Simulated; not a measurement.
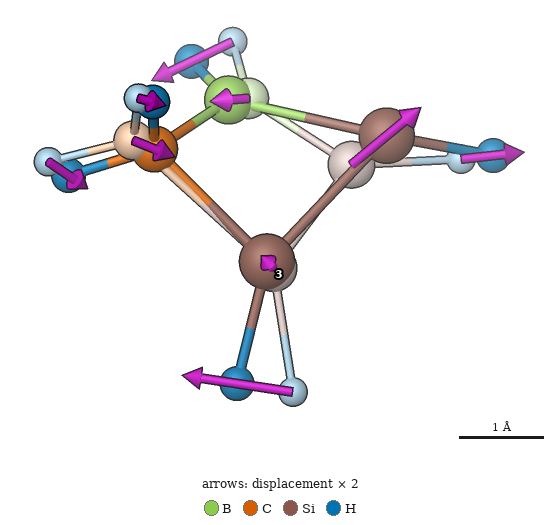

This is a relaxation of CH5BSi2. The starting structure is drawn faded, the final one solid; purple arrows show the displacements, magnified 2 times. The two geometries are superimposed by the best rigid fit.

Style: ball-and-stick. Shown at a tilt.



The calculation used an electronic-structure code, RKS PBE-D4/def2-SVP.

Input
```yaml
crystal:
  periodic: [false, false, false]
  atoms:
    - {symbol: B, position_ang: [-0.660654, -0.758963, 0.510363]}
    - {symbol: C, position_ang: [1.272025, -0.656543, -0.122866]}
    - {symbol: Si, position_ang: [0.017031, 1.180414, -0.604021]}
    - {symbol: Si, position_ang: [-1.147027, 0.651788, 0.587895]}
    - {symbol: H, position_ang: [-1.320049, -1.748528, 0.649516]}
    - {symbol: H, position_ang: [-2.355322, 1.180594, 1.114003]}
    - {symbol: H, position_ang: [-0.251802, 2.156419, -1.707888]}
    - {symbol: H, position_ang: [2.011850, -0.463446, 0.611282]}
    - {symbol: H, position_ang: [1.684432, -1.253105, -0.895933]}
basis:
  gaussian: {orbitals: def2-SVP}
hamiltonian: {xc: pbe, dispersion: d4}
relax: {f_tol: 0.03, max_steps: 250}
```

Command:
```bash
dft run in.yaml --threads 2 --pin off --events-out ev --progress --plain --max-ram 4352MiB
```

Question: What did the optimiser do to the structure, and how much energy did it gain?

Answer: The largest move after the best rigid fit is that of H7, 0.68 Å. Largest moves by element: H 0.68 Å, Si 0.57 Å, C 0.29 Å, B 0.27 Å. Some distances before and after: B1–Si4 1.494 → 1.963 Å, Si3–Si4 1.748 → 2.194 Å, B1–C2 2.036 → 1.597 Å, C2–Si3 2.276 → 1.897 Å. New bonds form: B1–C2 (2.04 → 1.60 Å). Bond angles that change, for instance: B1–Si4–Si3 91.9° → 65.6°, C2–Si3–H7 141.3° → 121.3°, Si4–Si3–H7 125.5° → 139.7°. After 6 accepted moves (7 points after the start) the energy has fallen by 784.9 kJ/mol. Largest force component: 17 eV/Å at the start, 0.023 eV/Å at the end. The line search rejected the trial step at point 5 of the run, counted from 0.

Cost: the run behind this (9 atoms in its input) took 33 s (wall time) on 2 threads of AMD EPYC 7571. The host was shared, and the program was a development build.
